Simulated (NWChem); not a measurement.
**A workflow on the pair CH2FNSi···SiH3Cl**

We compute the energy (singlet CH5ClFNSi2, HF/def2-SVP), then the energy (singlet CH2FNSi, HF/def2-SVP), then the energy (singlet SiH3Cl, HF/def2-SVP), then a single-point energy (singlet CH2FNSi, HF/def2-SVP), then a single-point energy (singlet SiH3Cl, HF/def2-SVP) of CH5ClFNSi2 and its partners. 

Program for the calculation: NWChem 7.3.0.

### 1 The structure to begin with

CH5ClFNSi2 has 11 atoms, charge 0, and is taken as a singlet. The two molecules were placed rigidly side by side, at 0.85 times their contact distance; the pair isn't optimised.

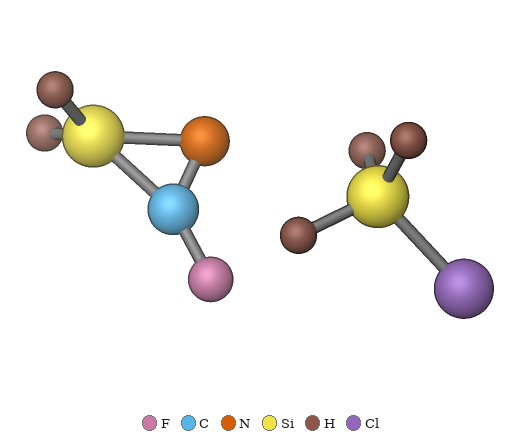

The structure, seen from a chosen angle (fluorine pink, carbon blue, nitrogen orange, silicon yellow, hydrogen brown, chlorine purple).

### 2 A single-point energy at HF/def2-SVP (run 1)

Contents of ch5clfnsi2.nw:

```
start ch5clfnsi2
memory 2200 mb
geometry units angstroms noautosym nocenter noautoz
   F        1.416100      -1.597650       0.859200
   C        0.506000      -0.804750       0.341300
   N       -0.631100      -1.100250      -0.116800
   Si      -0.291400       0.665250      -0.226200
   H       -0.005300       1.254050      -1.549800
   H       -0.994300       1.583350       0.692300
   Si       0.739260      -4.187030      -0.991470
   Cl       1.388510      -5.736760       0.189120
   H       -0.599410      -3.765070      -0.519540
   H        0.666900      -4.661150      -2.392360
   H        1.703920      -3.069820      -0.873780
end
basis "ao basis" spherical bse
   * library def2-SVP
end
scf
   nopen 0
   rhf
   thresh 1e-08
   maxiter 80
   print low
end
task scf energy
```

On the command line:

```console
nwchem ch5clfnsi2.nw > ch5clfnsi2.out
```

Standard output:

```text
[...]
  functions       =   121
[...]
  wavefunction    = RHF
[...]
         Total SCF energy =  -1231.513361672857
      One-electron energy =  -2469.230371498157
      Two-electron energy =    853.617011638226
 Nuclear repulsion energy =    384.099998187075
        Time for solution =     40.3s
 Task  times  cpu:       41.3s     wall:       41.3s
[...]
```

Run time: 42 s. Hardware: 1 thread of Intel Xeon Platinum 8259CL at 2.50GHz (Skylake/Cascade Lake), shared host; peak memory 0.099 GiB.

### 3 CH2FNSi: a single-point energy at HF/def2-SVP (run 2)

Contents of ch2fnsi.nw:

```
start ch2fnsi
title "CH2FNSi"
memory total 2200 mb

geometry units atomic noautosym nocenter noautoz
   F    2.67604117  -3.01912094   1.62365269
   C    0.95620142  -1.52075710   0.64496353
   N   -1.19260616  -2.07917117  -0.22072001
   Si  -0.55066619   1.25714030  -0.42745605
   H   -0.01001555   2.36981105  -2.92869755
   H   -1.87895469   2.99209786   1.30825740
end

basis spherical bse
   * library def2-SVP
end

scf
   singlet
   rhf
   thresh 1e-08
   maxiter 80
   noprint "final vectors analysis"
end

task scf energy
```

On the command line:

```console
nwchem ch2fnsi.nw > ch2fnsi.out
```

Standard output:

```text
[...]
  functions       =    70
[...]
  wavefunction    = RHF
[...]
         Total SCF energy =   -481.534947783927
      One-electron energy =   -958.168434282577
      Two-electron energy =    329.478927120101
 Nuclear repulsion energy =    147.154559378550
        Time for solution =      8.1s
[...]
```

Wall time 9 s (1 thread of Intel Xeon Platinum 8259CL at 2.50GHz (Skylake/Cascade Lake), shared host); peak memory 0.099 GiB.

### 4 SiH3Cl: the energy at HF/def2-SVP (run 3)

Contents of mol.nw:

```
echo
start mol
memory total 2200 mb
geometry units au noautosym nocenter noautoz
   Si     1.39699893    -7.91233998    -1.87360676
   Cl     2.62390362   -10.84090524     0.35738500
   H     -1.13272074    -7.11495114    -0.98178831
   H      1.26025835    -8.80829693    -4.52090519
   H      3.21994214    -5.80111905    -1.65120489
end
basis spherical bse
   * library def2-SVP
end
scf
   thresh 1e-08
   maxiter 80
   noprint "final vectors analysis"
end
task scf energy
```

On the command line:

```console
nwchem mol.nw > mol.out
```

Standard output:

```text
[...]
  functions       =    51
[...]
  wavefunction    = RHF
[...]
         Total SCF energy =   -749.983000908439
      One-electron energy =  -1209.582681727984
      Two-electron energy =    373.262491693667
 Nuclear repulsion energy =     86.337189125877
        Time for solution =      3.2s
[...]
```

Run time: 4.2 s. Hardware: 1 thread of Intel Xeon Platinum 8259CL at 2.50GHz (Skylake/Cascade Lake), shared host; peak memory 0.099 GiB.

### 5 CH2FNSi among ghost functions: a single-point energy at HF/def2-SVP (with ghost functions) (run 4)

Contents of m1.nw:

```
start m1
memory stack 880 mb heap 220 mb global 1100 mb

geometry units bohr noautosym nocenter noautoz
  F    2.67604117  -3.01912094   1.62365269
  C    0.95620142  -1.52075710   0.64496353
  N   -1.19260616  -2.07917117  -0.22072001
  Si  -0.55066619   1.25714030  -0.42745605
  H   -0.01001555   2.36981105  -2.92869755
  H   -1.87895469   2.99209786   1.30825740
  bqSi     1.396999    -7.912340    -1.873607
  bqCl     2.623904   -10.840905     0.357385
  bqH     -1.132721    -7.114951    -0.981788
  bqH      1.260258    -8.808297    -4.520905
  bqH      3.219942    -5.801119    -1.651205
end

basis spherical bse
  F library def2-SVP
  C library def2-SVP
  N library def2-SVP
  Si library def2-SVP
  H library def2-SVP
  bqSi library Si def2-SVP
  bqCl library Cl def2-SVP
  bqH library H def2-SVP
end

scf
  thresh 1e-08
  maxiter 80
  print low
end

task scf energy
```

On the command line:

```console
nwchem m1.nw > m1.out
```

Standard output:

```text
[...]
  functions       =   121
[...]
  wavefunction    = RHF
[...]
         Total SCF energy =   -481.537244905319
      One-electron energy =   -958.100983019846
      Two-electron energy =    329.409178735978
 Nuclear repulsion energy =    147.154559378550
        Time for solution =     28.9s
 Task  times  cpu:       29.3s     wall:       29.3s
[...]
```

It took 30 s on 1 thread of Intel Xeon Platinum 8259CL at 2.50GHz (Skylake/Cascade Lake), shared host; peak memory 0.1 GiB.

### 6 SiH3Cl among ghost functions: the energy at HF/def2-SVP (with ghost functions) (run 5)

Contents of a.nw:

```
start a
memory stack 880 mb heap 220 mb global 1100 mb

geometry units angstrom noautosym nocenter noautoz
   Si       0.739260      -4.187030      -0.991470
   Cl       1.388510      -5.736760       0.189120
   H       -0.599410      -3.765070      -0.519540
   H        0.666900      -4.661150      -2.392360
   H        1.703920      -3.069820      -0.873780
   bqF      1.416100    -1.597650     0.859200
   bqC      0.506000    -0.804750     0.341300
   bqN     -0.631100    -1.100250    -0.116800
   bqSi    -0.291400     0.665250    -0.226200
   bqH     -0.005300     1.254050    -1.549800
   bqH     -0.994300     1.583350     0.692300
end

basis spherical bse
   Si library def2-SVP
   Cl library def2-SVP
   H library def2-SVP
   bqF library F def2-SVP
   bqC library C def2-SVP
   bqN library N def2-SVP
   bqSi library Si def2-SVP
   bqH library H def2-SVP
end

scf
   thresh 1e-08
   maxiter 80
   print low
end

task scf energy
```

On the command line:

```console
nwchem a.nw > a.out
```

Standard output:

```text
[...]
  functions       =   121
[...]
  wavefunction    = RHF
[...]
         Total SCF energy =   -749.983352558895
      One-electron energy =  -1209.579815379249
      Two-electron energy =    373.259267586872
 Nuclear repulsion energy =     86.337195233482
        Time for solution =     20.2s
 Task  times  cpu:       20.6s     wall:       20.6s
[...]
```

It took 21 s on 1 thread of Intel Xeon Platinum 8259CL at 2.50GHz (Skylake/Cascade Lake), shared host; peak memory 0.1 GiB.

### 7 Outcome

| quantity | value |
| --- | --- |
| run 1, HF/def2-SVP: total energy | -1231.51336 Eh |
| CH2FNSi: total energy | -481.53495 Eh |
| CH2FNSi: dipole moment | 3.44 D |
| SiH3Cl: total energy | -749.98300 Eh |
| SiH3Cl: dipole moment | 1.57 D |
| CH2FNSi among ghost functions: total energy | -481.53724 Eh |
| SiH3Cl among ghost functions: total energy | -749.98335 Eh |
| interaction energy of the rigid parts CH2FNSi and SiH3Cl (parts in their own basis; closest atoms 2.29 Å apart) | 0.125 eV |
| interaction energy of the rigid parts CH2FNSi and SiH3Cl (parts in the whole basis, counterpoise; closest atoms 2.29 Å apart) | 0.197 eV |

**Reading.** The interaction energy of the rigid parts CH2FNSi and SiH3Cl (parts in their own basis; closest atoms 2.29 Å apart) is 0.12 eV (12.0 kJ/mol): the parts repel at this shape. Without counterpoise this holds the superposition error of the basis. The interaction energy of the rigid parts CH2FNSi and SiH3Cl (parts in the whole basis, counterpoise; closest atoms 2.29 Å apart) is 0.20 eV (4.5 kcal/mol): the parts repel at this shape. The basis-set superposition error is 7.0 kJ/mol. Mulliken charges (SiH3Cl) run from -0.35 on Cl2 to +0.76 on Si1; they depend strongly on the basis.
